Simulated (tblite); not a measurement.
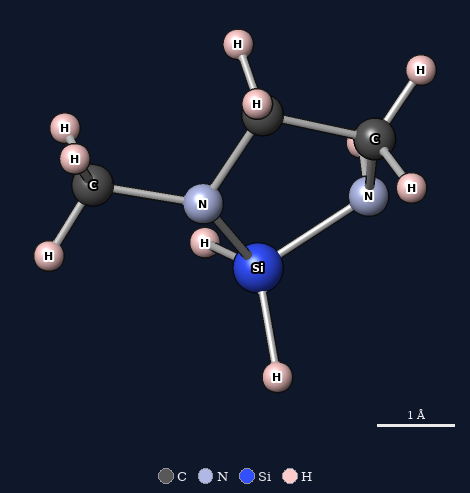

Figure 1. The starting structure (ball-and-stick view, seen at a tilt).

## Run report: C₃H₁₀N₂Si, geometry relaxation

System: C₃H₁₀N₂Si, SMILES CN1CCN[SiH2]1.
Method: GFN2-xTB geometry optimisation, gas phase (tblite 0.8.0).

**The input**
```
{"job": {"xc": "GFN2-xTB", "basis": "xTB", "kind": "relax"}, "charge": 0, "multiplicity": 1}
C      1.985300    -0.098700     0.440900
N      0.520300     0.009200     0.479100
C     -0.097400    -1.071700    -0.302200
C     -1.607100    -0.712600    -0.335700
N     -1.682100     0.753800    -0.357200
Si    -0.357700     1.482800     0.462200
H      2.443900     0.575000     1.171800
H      2.375600     0.165300    -0.544800
H      2.313400    -1.113800     0.692100
H      0.051800    -2.055800     0.146500
H      0.280000    -1.074600    -1.334300
H     -2.103000    -1.090600     0.583800
H     -2.117800    -1.162000    -1.180800
H     -1.565700     1.045200    -1.334800
H      0.286600     2.462600    -0.439500
H     -0.733800     1.895000     1.841600
```

The first line tells a small driver script what to run in tblite; the rest is the geometry in Å.

Hardware: 1 CPU thread, shared host.

Launched with:
```bash
OMP_NUM_THREADS=1 python <driver script> task.json out
```

**Log**
```
step      E/eV     max force
  0    -520.41893    2.138
  1    -520.51386    0.762
  2    -520.54213    0.594
  3    -520.59151    0.407
  4    -520.60695    0.425
  5    -520.62917    0.322
  6    -520.63957    0.322
  7    -520.65277    0.428
  8    -520.66520    0.363
  9    -520.67485    0.184
 10    -520.68051    0.147
 11    -520.68472    0.148
 12    -520.68828    0.169
 13    -520.69154    0.155
 14    -520.69395    0.113
 15    -520.69567    0.116
 16    -520.69735    0.106
 17    -520.69934    0.120
 18    -520.70144    0.108
 19    -520.70351    0.095
 20    -520.70565    0.112
 21    -520.70789    0.155
 22    -520.71013    0.133
 23    -520.71204    0.099
 24    -520.71353    0.101
 25    -520.71488    0.097
 26    -520.71636    0.099
 27    -520.71784    0.089
 28    -520.71922    0.079
 29    -520.72065    0.101
 30    -520.72231    0.120
 31    -520.72400    0.106
 32    -520.72549    0.091
 33    -520.72673    0.094
 34    -520.72788    0.106
 35    -520.72899    0.104
 36    -520.73019    0.078
 37    -520.73147    0.085
 38    -520.73278    0.117
 39    -520.73450    0.127
 40    -520.73617    0.096
 41    -520.73756    0.098
 42    -520.73871    0.087
 43    -520.73976    0.084
 44    -520.74076    0.083
 45    -520.74176    0.067
 46    -520.74290    0.082
 47    -520.74405    0.080
 48    -520.74523    0.074
 49    -520.74616    0.100
 50    -520.74687    0.061
 51    -520.74750    0.077
 52    -520.74846    0.072
 53    -520.74950    0.091
 54    -520.75076    0.101
 55    -520.75204    0.133
 56    -520.75366    0.121
 57    -520.75498    0.197
 58    -520.75676    0.098
 59    -520.75814    0.093
 60    -520.75970    0.096
 61    -520.76206    0.173
 62    -520.76441    0.153
 63    -520.76440    0.523
 64    -520.76919    0.144
 65    -520.77189    0.137
 66    -520.77866    0.378
 67    -520.78286    0.327
 68    -520.79067    0.222
 69    -520.79591    0.189
 70    -520.79117    0.936
 71    -520.80670    0.586
 72    -520.81311    0.222
 73    -520.82192    0.260
 74    -520.82763    0.249
 75    -520.83145    0.134
 76    -520.83458    0.149
 77    -520.83729    0.113
 78    -520.83933    0.114
 79    -520.84111    0.120
 80    -520.84275    0.171
 81    -520.84406    0.150
 82    -520.84498    0.106
 83    -520.84555    0.040
 84    -520.84582    0.030
 85    -520.84595    0.023
 86    -520.84604    0.033
 87    -520.84612    0.032
 88    -520.84619    0.034
 89    -520.84625    0.020
 90    -520.84629    0.016
 91    -520.84633    0.012
 92    -520.84636    0.011
 93    -520.84637    0.009
 94    -520.84638    0.006
 95    -520.84638    0.004
 96    -520.84639    0.004
 97    -520.84639    0.005
 98    -520.84639    0.005
 99    -520.84639    0.005
100    -520.84640    0.008
101    -520.84641    0.012
102    -520.84642    0.011
103    -520.84644    0.009
104    -520.84645    0.007
105    -520.84646    0.007
106    -520.84646    0.007
107    -520.84647    0.006
108    -520.84648    0.005
109    -520.84648    0.005
110    -520.84648    0.006
111    -520.84649    0.006
112    -520.84649    0.005
113    -520.84650    0.005
114    -520.84650    0.006
115    -520.84650    0.006
116    -520.84650    0.005
117    -520.84651    0.004
118    -520.84651    0.003
119    -520.84651    0.004
120    -520.84651    0.004
121    -520.84651    0.003
122    -520.84652    0.003
123    -520.84652    0.003
124    -520.84652    0.003
```

**Trajectory as extended XYZ (Å, eV, eV/Å), 12 frames, from step=0 to step=124**
```
16
Properties=species:S:1:pos:R:3:forces:R:3 step=0 energy=-520.41893
C     1.9853   -0.0987    0.4409   -0.4330   0.1740   0.4740
N     0.5203    0.0092    0.4791    1.5940  -1.4070  -0.2260
C    -0.0974   -1.0717   -0.3022   -0.7790   0.7900   0.2080
C    -1.6071   -0.7126   -0.3357    0.5160   0.2620   0.7910
N    -1.6821    0.7538   -0.3572   -0.9250  -0.3250  -1.3280
Si   -0.3577    1.4828    0.4622    0.3980   0.1240   0.5770
H     2.4439    0.5750    1.1718   -0.2800  -0.0090  -0.1040
H     2.3756    0.1653   -0.5448    0.0250  -0.0740  -0.0920
H     2.3134   -1.1138    0.6921   -0.1880   0.0860  -0.0870
H     0.0518   -2.0558    0.1465    0.1990   0.1080   0.0840
H     0.2800   -1.0746   -1.3343    0.1580  -0.0670   0.0640
H    -2.1030   -1.0906    0.5838    0.3120   0.3990  -0.3470
H    -2.1178   -1.1620   -1.1808   -0.0230   0.0910  -0.1820
H    -1.5657    1.0452   -1.3348   -0.6120  -0.1690   0.3400
H     0.2866    2.4626   -0.4395   -0.1620   0.0950   0.3390
H    -0.7338    1.8950    1.8416    0.2020  -0.0770  -0.5110
16
Properties=species:S:1:pos:R:3:forces:R:3 step=11 energy=-520.68472
C     1.9993   -0.1216    0.4598    0.0370   0.0360   0.0110
N     0.5642   -0.0448    0.4735    0.0000   0.0510   0.0120
C    -0.0960   -1.0707   -0.3041    0.0120   0.0420  -0.0340
C    -1.5763   -0.6871   -0.3390   -0.0180   0.0800  -0.0310
N    -1.6853    0.7583   -0.4410    0.0280   0.0970   0.0780
Si   -0.3368    1.4353    0.4220    0.0560   0.0540  -0.0710
H     2.3961    0.5848    1.1819    0.0360   0.0540   0.0580
H     2.4141    0.1222   -0.5262    0.0420   0.0050  -0.0580
H     2.3441   -1.1244    0.7194   -0.0890  -0.0500   0.0890
H     0.0549   -2.0555    0.1537   -0.0050   0.0420  -0.0190
H     0.3138   -1.0943   -1.3258   -0.0010  -0.0900  -0.0420
H    -2.0440   -0.9683    0.6090    0.0140  -0.0870  -0.0460
H    -2.0971   -1.1730   -1.1635   -0.0460  -0.0760   0.0440
H    -1.8358    1.0689   -1.3893   -0.0250   0.0130   0.0840
H     0.2652    2.5441   -0.3323   -0.0390  -0.0690   0.0330
H    -0.6881    1.8351    1.7904    0.0000  -0.1000  -0.1090
16
Properties=species:S:1:pos:R:3:forces:R:3 step=22 energy=-520.71013
C     2.0143   -0.1227    0.4737    0.0200  -0.0160   0.0030
N     0.5864   -0.0130    0.3923    0.0310   0.0540   0.0530
C    -0.0872   -1.0593   -0.3393    0.0270   0.0470   0.0170
C    -1.5711   -0.6798   -0.3457   -0.0040   0.0230   0.0130
N    -1.7051    0.7657   -0.4048    0.0300   0.0120  -0.0220
Si   -0.3221    1.4482    0.3832   -0.0470   0.0990   0.0760
H     2.3940    0.6055    1.1879   -0.0530  -0.0120   0.0080
H     2.4987    0.0652   -0.4934    0.0340  -0.0540  -0.0310
H     2.2925   -1.1255    0.8060    0.0340  -0.0150   0.0370
H     0.0618   -2.0210    0.1616    0.0270  -0.0650  -0.0260
H     0.3098   -1.1354   -1.3607   -0.0020  -0.0430  -0.1050
H    -2.0054   -1.0015    0.6062   -0.0460  -0.0050  -0.0420
H    -2.1082   -1.1610   -1.1621   -0.0190  -0.0350  -0.0040
H    -1.9399    1.1086   -1.3224   -0.0420  -0.0430   0.0120
H     0.2664    2.5673   -0.3584   -0.0460  -0.0200   0.0230
H    -0.6924    1.7676    1.7644    0.0550   0.0710  -0.0100
16
Properties=species:S:1:pos:R:3:forces:R:3 step=33 energy=-520.72673
C     2.0260   -0.1397    0.5008   -0.0110  -0.0080  -0.0200
N     0.6181    0.0255    0.2849   -0.0160  -0.0180   0.0900
C    -0.0731   -1.0477   -0.3916    0.0290   0.0200   0.0160
C    -1.5673   -0.6899   -0.3557    0.0450  -0.0010  -0.0190
N    -1.7151    0.7552   -0.3566   -0.0440  -0.0050  -0.0500
Si   -0.3153    1.4635    0.3739   -0.0550   0.0070  -0.0490
H     2.3809    0.6357    1.1775   -0.0510  -0.0120  -0.0130
H     2.5996   -0.0653   -0.4331   -0.0170  -0.0350  -0.0180
H     2.2342   -1.1182    0.9462   -0.0140   0.0170   0.0170
H     0.1119   -1.9967    0.1271   -0.0090   0.0000  -0.0470
H     0.2797   -1.1530   -1.4314   -0.0020   0.0130   0.0480
H    -2.0020   -1.0607    0.5801    0.0500   0.0010  -0.0270
H    -2.1043   -1.1509   -1.1868    0.0130   0.0340   0.0130
H    -2.0659    1.1269   -1.2249    0.0250  -0.0310   0.0850
H     0.2063    2.6007   -0.3833    0.0160   0.0360  -0.0430
H    -0.6216    1.8236    1.7615    0.0420  -0.0200   0.0180
16
Properties=species:S:1:pos:R:3:forces:R:3 step=45 energy=-520.74176
C     2.0046   -0.1599    0.5444    0.0040   0.0110  -0.0190
N     0.6089    0.0282    0.2932   -0.0210  -0.0190   0.0590
C    -0.0531   -1.0295   -0.4292   -0.0350   0.0140   0.0110
C    -1.5502   -0.6994   -0.3720   -0.0140  -0.0370  -0.0240
N    -1.7207    0.7419   -0.3133    0.0340  -0.0430   0.0080
Si   -0.3057    1.4814    0.3456    0.0090  -0.0150   0.0040
H     2.3671    0.6721    1.1426    0.0430  -0.0160  -0.0030
H     2.5798   -0.2046   -0.3899    0.0500   0.0080   0.0110
H     2.1767   -1.0958    1.0900   -0.0120   0.0490  -0.0030
H     0.1477   -1.9973    0.0489    0.0050   0.0440  -0.0400
H     0.3078   -1.0849   -1.4706   -0.0410   0.0050   0.0370
H    -1.9680   -1.1276    0.5471    0.0080   0.0340  -0.0070
H    -2.0857   -1.1293   -1.2183   -0.0070  -0.0060  -0.0400
H    -2.1822    1.1316   -1.1164   -0.0110   0.0240   0.0420
H     0.1483    2.6203   -0.4648    0.0130  -0.0660  -0.0050
H    -0.4830    1.8617    1.7514   -0.0250   0.0130  -0.0290
16
Properties=species:S:1:pos:R:3:forces:R:3 step=56 energy=-520.75366
C     2.0000   -0.1704    0.5870    0.0150  -0.0200   0.0060
N     0.5998    0.0098    0.3373    0.0450   0.0510   0.0190
C    -0.0469   -1.0126   -0.4501    0.0650   0.0330   0.0070
C    -1.5441   -0.7079   -0.3939   -0.0080  -0.0570  -0.0220
N    -1.7068    0.7268   -0.2875    0.0650  -0.0460   0.0470
Si   -0.2904    1.4803    0.3221    0.0510   0.0450   0.0570
H     2.3915    0.7020    1.1080   -0.0630  -0.0480  -0.0170
H     2.5764   -0.3088   -0.3383   -0.0510   0.0500  -0.0290
H     2.1668   -1.0563    1.2104   -0.0140  -0.0040   0.0180
H     0.1716   -2.0074   -0.0476    0.0010   0.0140   0.0460
H     0.3076   -0.9864   -1.4917    0.0380  -0.0250  -0.0480
H    -1.9707   -1.1833    0.4967   -0.0400   0.0090   0.0490
H    -2.0510   -1.1133   -1.2681   -0.0740   0.0080  -0.0950
H    -2.3394    1.1538   -0.9355   -0.0770  -0.0250  -0.0100
H     0.1674    2.5541   -0.5726    0.0270  -0.0080   0.0370
H    -0.4395    1.9284    1.7124    0.0190   0.0220  -0.0660
16
Properties=species:S:1:pos:R:3:forces:R:3 step=67 energy=-520.78286
C     1.9789   -0.1690    0.6044    0.0610  -0.0590  -0.0060
N     0.5669   -0.0139    0.3969    0.1800   0.0650   0.0030
C    -0.0417   -1.0203   -0.4459    0.1070   0.0750   0.0810
C    -1.5396   -0.7205   -0.4414    0.0630  -0.0410   0.0140
N    -1.6530    0.7148   -0.3509   -0.1960   0.1250  -0.2300
Si   -0.2728    1.4854    0.2942    0.0360  -0.0130   0.0720
H     2.3792    0.7013    1.1218   -0.0990  -0.0080  -0.0400
H     2.5252   -0.2922   -0.3432   -0.0430   0.0570   0.0340
H     2.1865   -1.0530    1.2190   -0.0590  -0.0240  -0.0210
H     0.1921   -2.0140   -0.0479   -0.1240  -0.0220  -0.0230
H     0.3607   -0.9614   -1.4707   -0.0320  -0.0390   0.0110
H    -2.0040   -1.2074    0.4250   -0.0550   0.0080   0.0820
H    -2.0370   -1.0924   -1.3385    0.0550  -0.0650  -0.1180
H    -2.5180    1.1167   -0.6724    0.1490  -0.0490   0.1680
H     0.3086    2.4946   -0.6007   -0.0650   0.0170  -0.0830
H    -0.4396    2.0401    1.6389    0.0210  -0.0280   0.0560
16
Properties=species:S:1:pos:R:3:forces:R:3 step=78 energy=-520.83933
C     1.9854   -0.1589    0.5783    0.0800  -0.0010   0.0410
N     0.5741   -0.0108    0.3980    0.0350  -0.0290   0.0400
C    -0.0424   -1.0399   -0.4005   -0.0420  -0.0200  -0.0030
C    -1.5255   -0.6988   -0.4713   -0.0560   0.0240  -0.0050
N    -1.5903    0.7470   -0.5422   -0.0220  -0.0120  -0.0200
Si   -0.2797    1.4781    0.3009    0.0120   0.0010  -0.1130
H     2.3500    0.6652    1.1847    0.0440   0.0320   0.0130
H     2.5292   -0.1589   -0.3786   -0.0220  -0.0100   0.0590
H     2.2050   -1.0991    1.0965    0.0090   0.0060  -0.0340
H     0.1081   -2.0231    0.0612    0.0460   0.0050  -0.0120
H     0.3925   -1.0638   -1.4125   -0.0130  -0.0220   0.0250
H    -2.0361   -1.0817    0.4248   -0.0050  -0.0090  -0.0560
H    -1.9797   -1.1587   -1.3553   -0.0680   0.0710   0.0180
H    -2.5239    1.1224   -0.5891    0.0740  -0.0410   0.0540
H     0.2740    2.5143   -0.5773   -0.0390   0.0310  -0.0100
H    -0.4483    1.9757    1.6711   -0.0320  -0.0260   0.0020
16
Properties=species:S:1:pos:R:3:forces:R:3 step=90 energy=-520.84629
C     1.9929   -0.1627    0.5928   -0.0080   0.0040   0.0050
N     0.5841   -0.0064    0.3830   -0.0070   0.0060   0.0010
C    -0.0415   -1.0405   -0.4075    0.0110   0.0010  -0.0010
C    -1.5273   -0.6969   -0.4807    0.0090  -0.0030  -0.0050
N    -1.5958    0.7477   -0.5354   -0.0070   0.0050   0.0100
Si   -0.2693    1.4822    0.2769    0.0030   0.0060   0.0100
H     2.3553    0.6680    1.1932    0.0040   0.0030  -0.0010
H     2.5530   -0.1820   -0.3520    0.0030   0.0010   0.0020
H     2.1959   -1.0974    1.1255    0.0000  -0.0100  -0.0030
H     0.1175   -2.0189    0.0604   -0.0120  -0.0050   0.0100
H     0.3908   -1.0771   -1.4188   -0.0010   0.0070  -0.0130
H    -2.0459   -1.0971    0.4017    0.0050   0.0060   0.0010
H    -1.9874   -1.1315   -1.3741   -0.0040  -0.0100  -0.0040
H    -2.5321    1.1145   -0.5145    0.0040  -0.0040   0.0020
H     0.2392    2.5324   -0.6123    0.0010  -0.0010  -0.0020
H    -0.4369    1.9747    1.6504    0.0000  -0.0030  -0.0120
16
Properties=species:S:1:pos:R:3:forces:R:3 step=101 energy=-520.84641
C     1.9922   -0.1632    0.5949    0.0000  -0.0020  -0.0010
N     0.5843   -0.0046    0.3814   -0.0020  -0.0020   0.0010
C    -0.0404   -1.0388   -0.4095    0.0020  -0.0030   0.0000
C    -1.5264   -0.6968   -0.4822    0.0020  -0.0010   0.0020
N    -1.5980    0.7480   -0.5327    0.0060  -0.0050   0.0020
Si   -0.2690    1.4838    0.2751   -0.0020  -0.0030  -0.0020
H     2.3554    0.6662    1.1968   -0.0020  -0.0040   0.0000
H     2.5548   -0.1826   -0.3486    0.0010   0.0020   0.0030
H     2.1920   -1.0999    1.1260    0.0000   0.0020  -0.0020
H     0.1164   -2.0172    0.0596    0.0030  -0.0030   0.0010
H     0.3919   -1.0755   -1.4211   -0.0010   0.0040  -0.0010
H    -2.0436   -1.0993    0.4000    0.0020   0.0030  -0.0010
H    -1.9865   -1.1319   -1.3759    0.0000   0.0040   0.0030
H    -2.5350    1.1115   -0.5039   -0.0100   0.0060  -0.0010
H     0.2392    2.5304   -0.6186    0.0000   0.0020   0.0000
H    -0.4350    1.9790    1.6471    0.0000   0.0010  -0.0030
16
Properties=species:S:1:pos:R:3:forces:R:3 step=112 energy=-520.84649
C     1.9911   -0.1652    0.5979    0.0010   0.0010   0.0000
N     0.5838   -0.0044    0.3823    0.0000   0.0000   0.0000
C    -0.0395   -1.0371   -0.4118    0.0000  -0.0010  -0.0010
C    -1.5262   -0.6977   -0.4793    0.0010   0.0000   0.0000
N    -1.5991    0.7470   -0.5321    0.0020  -0.0040   0.0010
Si   -0.2684    1.4846    0.2713   -0.0030  -0.0010  -0.0040
H     2.3527    0.6576    1.2097   -0.0010  -0.0010   0.0010
H     2.5571   -0.1749   -0.3437   -0.0010   0.0010   0.0020
H     2.1884   -1.1077    1.1195    0.0020   0.0040   0.0000
H     0.1220   -2.0169    0.0527   -0.0030  -0.0010  -0.0020
H     0.3900   -1.0672   -1.4248   -0.0010  -0.0010   0.0000
H    -2.0391   -1.0989    0.4060    0.0020   0.0020  -0.0040
H    -1.9890   -1.1348   -1.3705   -0.0010   0.0020   0.0040
H    -2.5363    1.1105   -0.5028   -0.0010   0.0010   0.0000
H     0.2381    2.5283   -0.6270    0.0020   0.0000   0.0010
H    -0.4332    1.9857    1.6410    0.0030  -0.0010   0.0010
16
Properties=species:S:1:pos:R:3:forces:R:3 step=124 energy=-520.84652
C     1.9905   -0.1647    0.5993    0.0000   0.0010   0.0000
N     0.5832   -0.0056    0.3823    0.0000   0.0010  -0.0010
C    -0.0398   -1.0375   -0.4132    0.0000   0.0000   0.0000
C    -1.5265   -0.6980   -0.4786    0.0010  -0.0010   0.0000
N    -1.5993    0.7466   -0.5322   -0.0030   0.0010   0.0000
Si   -0.2677    1.4841    0.2698    0.0000   0.0000   0.0000
H     2.3492    0.6568    1.2146    0.0000   0.0000   0.0010
H     2.5581   -0.1697   -0.3413    0.0000   0.0000  -0.0010
H     2.1894   -1.1081    1.1182    0.0000   0.0000   0.0010
H     0.1217   -2.0181    0.0494    0.0010   0.0000   0.0000
H     0.3887   -1.0660   -1.4267    0.0000   0.0000   0.0000
H    -2.0375   -1.0986    0.4078   -0.0010   0.0010   0.0000
H    -1.9914   -1.1353   -1.3685    0.0000  -0.0010   0.0000
H    -2.5364    1.1102   -0.5023    0.0020   0.0000   0.0000
H     0.2398    2.5265   -0.6296    0.0000  -0.0010   0.0000
H    -0.4295    1.9863    1.6394    0.0000  -0.0010   0.0000
```

**Results in brief**

| quantity | value |
| --- | --- |
| outcome | converged |
| total energy | −520.8465 eV |
| wall time | 0.59 s |
| peak memory | 0.18 GiB |

Hardware used: one thread of Arm Neoverse V2. The machine was shared with other jobs.
